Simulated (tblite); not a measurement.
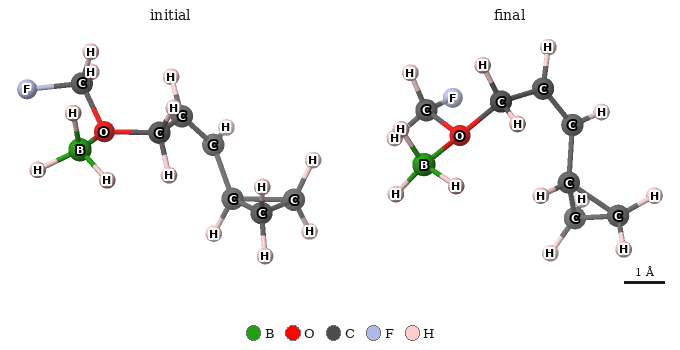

The structure of C$_{7}$H$_{14}$BFO before (left) and after (right) a relaxation, at one scale.

The picture is a ball-and-stick view, seen from a free direction.

The calculation used tblite 0.8.0, GFN2-xTB geometry optimisation, gas phase. 

Question: Summarise the run.

Answer: After 287 geometry steps the energy has fallen by 131.0 kJ/mol. The largest move after the best rigid fit is that of an H atom, 2.84 Å. Largest moves by element: H 2.84 Å, F 2.79 Å, C 1.61 Å, O 0.41 Å, B 0.39 Å. Some distances before and after: B–O 1.480 → 1.677 Å, C–O 1.386 → 1.443 Å, C–H 1.128 → 1.081 Å, C–C 1.546 → 1.510 Å. Bond angles that change, for instance: O–B–H 112.9° → 103.7°, H–B–H 105.9° → 114.4°, C–C–C 110.4° → 118.4°. Among other motions, torsion angles change about C–O by about 115°, C–C by about 100°, C–C by about 60°. Cost: 7.9 s on 1 thread of Intel(R) Xeon(R) Processor @ 2.50GHz, on a shared host.
